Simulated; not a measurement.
Cl2H3NSi

Input file:

```
crystal:
  periodic: [false, false, false]
  atoms:
    - {symbol: Si, position_ang: [-0.356188, -0.482386, 0.013962]}
    - {symbol: Cl, position_ang: [0.872734, -2.068292, -0.433304]}
    - {symbol: Cl, position_ang: [-1.638635, -0.259406, -1.557719]}
    - {symbol: H, position_ang: [-1.084758, -0.856456, 1.237026]}
    - {symbol: N, position_ang: [0.434686, 0.996318, 0.237167]}
    - {symbol: H, position_ang: [1.001150, 1.148231, 1.056712]}
    - {symbol: H, position_ang: [0.771010, 1.521893, -0.553845]}
basis:
  gaussian: {orbitals: def2-TZVPP}
hamiltonian: {xc: pbe0, dispersion: d4}
output: {orbitals: {seedname: orbitals}}
```

Command:

```sh
dft run in.yaml --threads 4 --pin off --events-out ev --progress --plain --max-ram 9574MiB
```

The product side of a reaction path; geometry: PBE0-D4/def2-TZVP.

The calculation used an electronic-structure code, RKS PBE0-D4/def2-TZVPP.

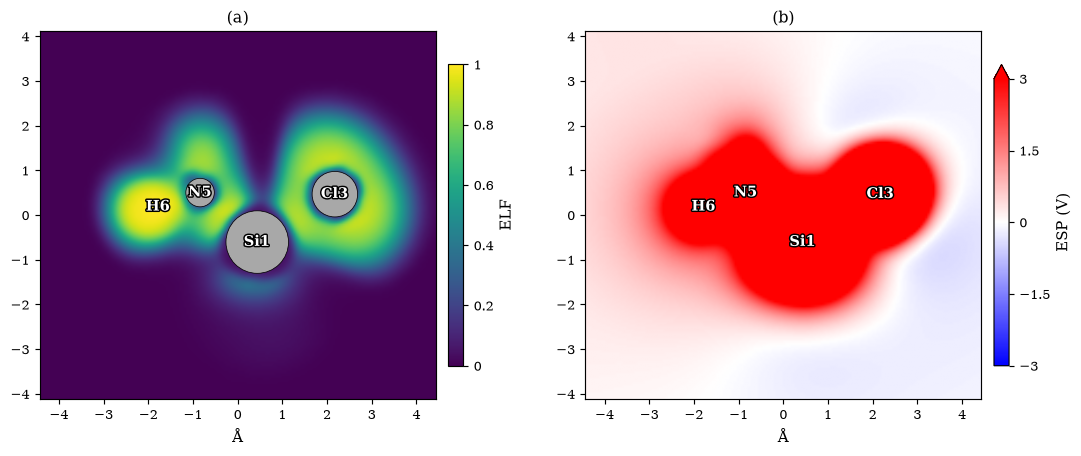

Figure 1. (a) electron localisation function; (b) molecular electrostatic potential on the plane of atoms Cl3, Si1 and N5. Grey discs cover the atomic cores in the ELF map.

Q: Describe what can be read from this map.

A: Atoms in the plane: Si, Cl, N and H. Si–N (1.69 Å): the ELF peaks at about 0.90 between the atoms; a polar covalent bond. Si–Cl (2.04 Å): the ELF peaks at about 0.90 between the atoms; a shared but strongly polarised pair. N–H (1.01 Å): the ELF climbs to about 1 towards the hydrogen, as it does in any bond to H (a covalent bond by its length). The ELF also peaks beside Cl3, away from the bonds: lone-pair regions. In this plane, outside the dense part of the molecule, the potential is most negative (−0.4 V) near Cl3.

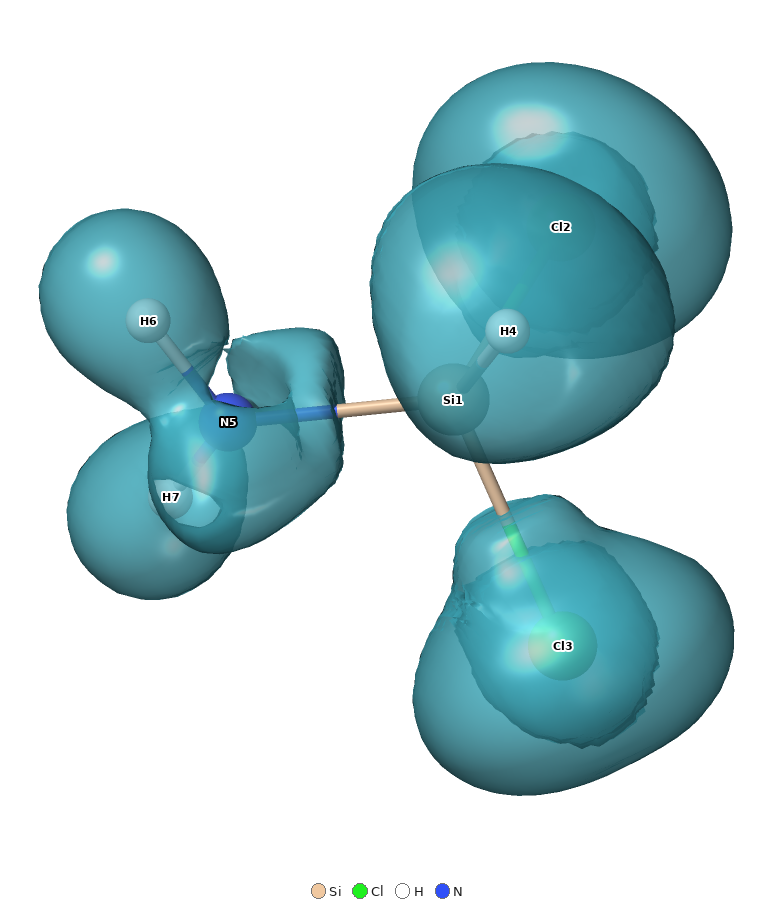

Figure 2. Isosurface of the ELF at 0.8 (cyan), seen across its widest extent. Only the valence region is drawn (cores and ρ < 0.01 e/Å³ removed).

Q: Where are the electrons localised?

A: The ELF exceeds this value in one region around a hydrogen nucleus, two regions on Cl in which the atom's valence shell and bonds are merged and one joined region spread over several atoms (H, N), in which their bonds and any lone pairs are merged.

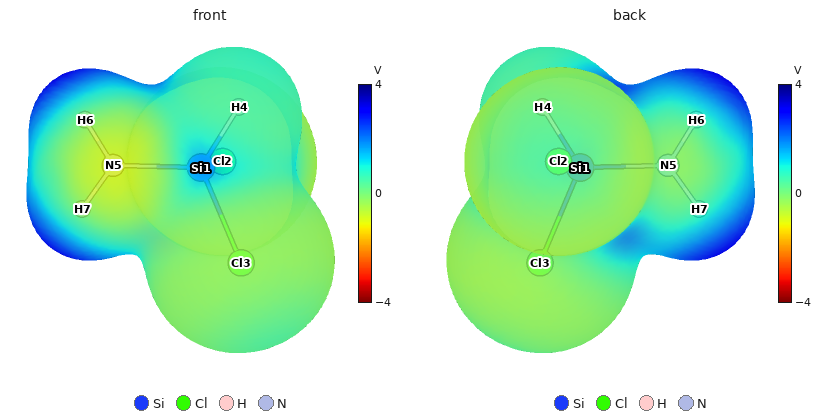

Figure 3. The molecular electrostatic potential painted on the density surface at 0.004 e/bohr³, seen from the front and from behind; the colour scale runs from red (negative) to blue (positive).

Q: Where is the surface potential most negative and most positive?

A: The most negative region (about −0.9 V) lies over N5, the most positive (about +3.0 V) over H6 and H7. Cl2 shows a σ-hole: about +0.3 V at the tip opposite its bond, against about −0.3 V on its flanks. Cl3 shows a σ-hole: about +0.4 V at the tip opposite its bond, against about −0.3 V on its flanks.

The PBE0-D4/def2-TZVPP run behind this (7 atoms in its input) took 2.5 s of wall time on 4 threads of Arm Neoverse V1. The host was shared with other jobs. The program was a development build.
